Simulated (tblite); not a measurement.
Frequency calculation of C3H8BCl3Si2

The run: frequency calculation of C3H8BCl3Si2. Method and program: GFN2-xTB harmonic vibrations, gas phase (tblite 0.8.0).

It belongs to a series of runs on one base structure; here: H on C replaced by BCl2.

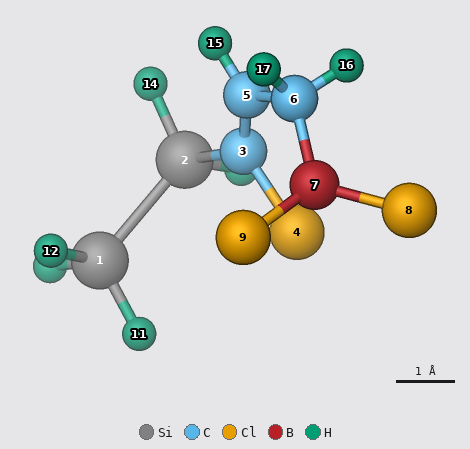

Figure 1. The input geometry (ball-and-stick view, seen at a tilt; atoms are numbered from 1 in the order of the input).

**Key numbers**

```json
{"quantity": "outcome", "value": "converged"}
{"quantity": "total energy", "value": "−785.8052 eV"}
{"quantity": "zero-point energy", "value": "59.9200 kcal/mol"}
{"quantity": "hardware", "value": "1 CPU thread, shared host"}
{"quantity": "wall time", "value": "1.2 s"}
{"quantity": "peak memory", "value": "0.18 GiB"}
```

**Input file**
```
{"job": {"kind": "ir", "xc": "GFN2-xTB", "basis": "xTB"}, "charge": 0, "multiplicity": 1}
Si     3.008123    -0.887339    -0.468196
Si     1.740430     0.162955     1.163856
C     -0.075672     0.140699     0.627374
Cl    -0.741723    -1.455101     0.398075
C     -0.886656     1.146146     0.337035
C     -2.296461     0.952517    -0.132549
B     -2.546694    -0.508308    -0.765285
Cl    -3.896799    -1.476859    -0.211594
Cl    -2.006773    -0.786750    -2.418974
H      4.431821    -0.820359    -0.127354
H      2.662648    -2.304030    -0.605991
H      2.833314    -0.258501    -1.778835
H      1.748965    -0.489972     2.478903
H      2.032639     1.582751     1.395395
H     -0.526026     2.155182     0.466151
H     -2.962652     1.130678     0.717960
H     -2.525481     1.728322    -0.867348
```

The first line tells a small driver script what to run in tblite; the rest is the geometry in Å.

Command:
```bash
OMP_NUM_THREADS=1 python <driver script> task.json out
```

**What the program printed**
```
mode    cm-1     km/mol
  1       6.1      0.70
  2      16.3      1.99
  3      29.4      0.95
  4      54.1     15.31
  5      92.4     32.17
  6     122.9      9.06
  7     159.5      6.12
  8     170.3     18.17
  9     191.9     60.10
 10     241.3      0.84
 11     264.6     12.61
 12     317.5     26.04
 13     359.5     47.61
 14     399.9     36.84
 15     421.1     25.68
 16     461.7     16.39
 17     474.7      0.48
 18     476.2      4.28
 19     518.6     13.73
 20     577.9     35.85
 21     602.9      6.30
 22     663.2    507.15
 23     675.6    234.76
 24     769.5    403.74
 25     792.9     45.56
 26     799.7    146.74
 27     804.8     36.80
 28     807.4    169.14
 29     875.9     46.10
 30     909.1     31.93
 31     943.8     33.69
 32    1051.4      5.11
 33    1120.3     12.99
 34    1207.4      5.61
 35    1256.5     40.85
 36    1447.1     16.68
 37    1667.7     66.57
 38    2206.4    201.05
 39    2217.4     90.58
 40    2241.5    372.06
 41    2249.9    332.21
 42    2254.2    293.44
 43    2938.7     11.97
 44    2974.0      8.99
 45    3081.7     16.02
```

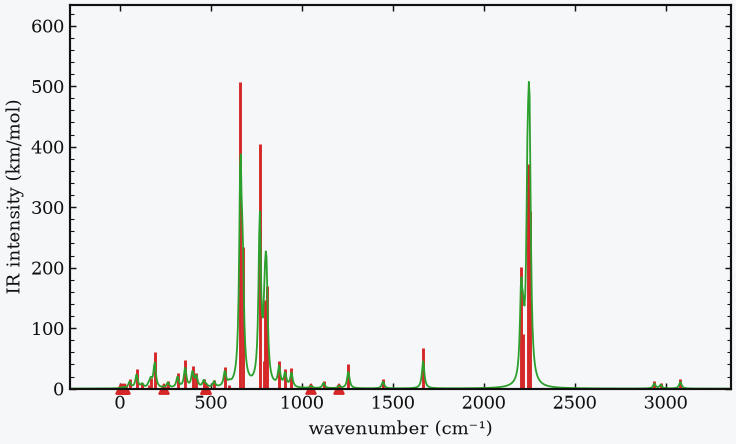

Figure 2. Harmonic infrared spectrum, unscaled: sticks (degenerate modes added up, dark ones marked on the axis) with a Lorentzian envelope of 16 cm⁻¹ full width, scaled to the tallest stick. 45 modes from 6 to 3082 cm⁻¹, none imaginary. The strongest line is at 663 cm⁻¹ (507 km/mol).

Hardware used: one thread of Arm Neoverse V1. The machine was shared with other jobs.
